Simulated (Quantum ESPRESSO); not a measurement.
# Atomic motion in the optical modes of SnCl₂

SnCl₂, trigonal, space group P3̄m1 (No. 164), a = 4.172 Å and c = 6.155 Å. The arrows show how the atoms move in two of the vibrations at the zone centre; half a period later all arrows turn round. Modes computed with PBEsol in Quantum ESPRESSO (a plane-wave cutoff of 980 eV and 9 × 9 × 4 k-points), at the computed lattice constants.

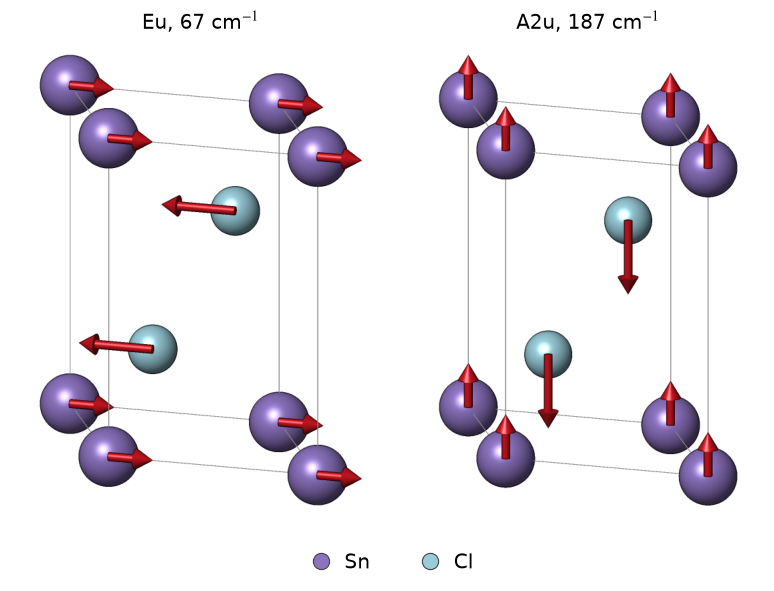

- The Eu mode at 67 cm⁻¹ is twofold, so the motion can also point elsewhere; in it Cl has 63 % of the kinetic energy. It absorbs infrared light.
- The A2u mode at 187 cm⁻¹: Cl has 63 % of the kinetic energy. It absorbs infrared light.
- For polar vibrations these are the transverse frequencies; the longitudinal partner, which the crystal's own electric field lifts, lies higher.

The structure was drawn up for calculations; no measured crystal of this kind stands behind it. Its layers are held together partly by dispersion forces, which PBEsol leaves out, so spacings and soft modes between them are uncertain.

Measured cost of this study's runs, whether or not they are used above (PBEsol, SnCl2, 3 atoms, k-mesh 9×9×4, cutoff 72 Ry), on shared hosts:

| program | run | hardware | wall time |
| --- | --- | --- | --- |
| Quantum ESPRESSO's pw.x | SCF | 4 MPI ranks of Arm Neoverse V1 | 27 s |
| Quantum ESPRESSO's ph.x | phonons by linear response | 4 MPI ranks of Arm Neoverse V1 | 12 min |
| Quantum ESPRESSO's dynmat.x | zone-centre modes, IR and Raman | 1 thread of Arm Neoverse V1 | 0.46 s |

Each time is that of one step. Some steps read the files of earlier runs, which need not all be listed here.

[This study's Quantum ESPRESSO runs used version 7.5.]
